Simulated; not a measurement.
# Relaxation around Bi on the C site in C

Bi on the C site in C, a crystal with space group Fd3̄m: charge state −1, in a supercell of 128 atoms. The atoms were relaxed with PBEsol.

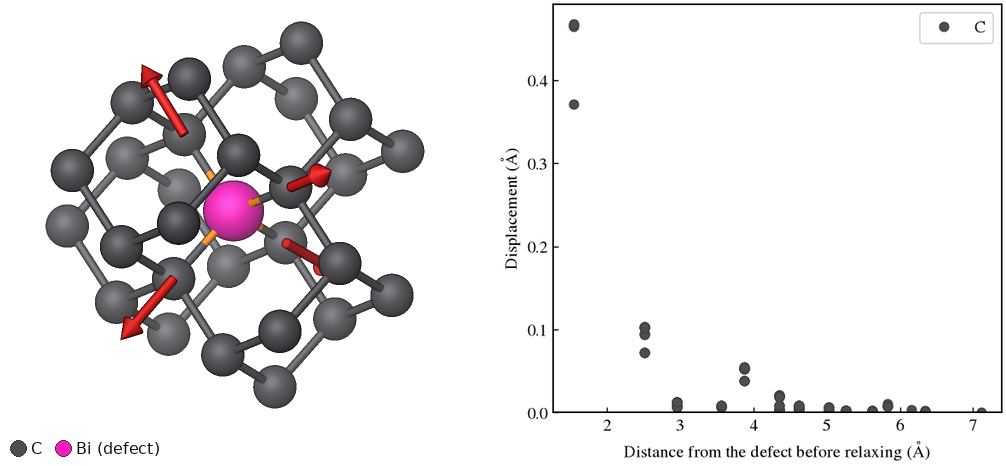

Left: the surroundings of the defect before relaxing, with arrows 3 times as long as the displacements. Right: how far each other atom moves.

The nearest neighbours of the Bi atom are four C. Their distance from it grows from 1.54 to 1.98 Å on average. The largest displacement of another atom is 0.47 Å; beyond 5.0 Å, half the shortest distance between a defect and its periodic image, no atom moves by more than 0.02 Å.

Measured cost: 2.1 min on 4 threads of Arm Neoverse V1, shared host (relaxation of atoms, PBEsol, BiC127, 128 atoms, charge -1, k-mesh 1×1×1, cutoff 420 eV).
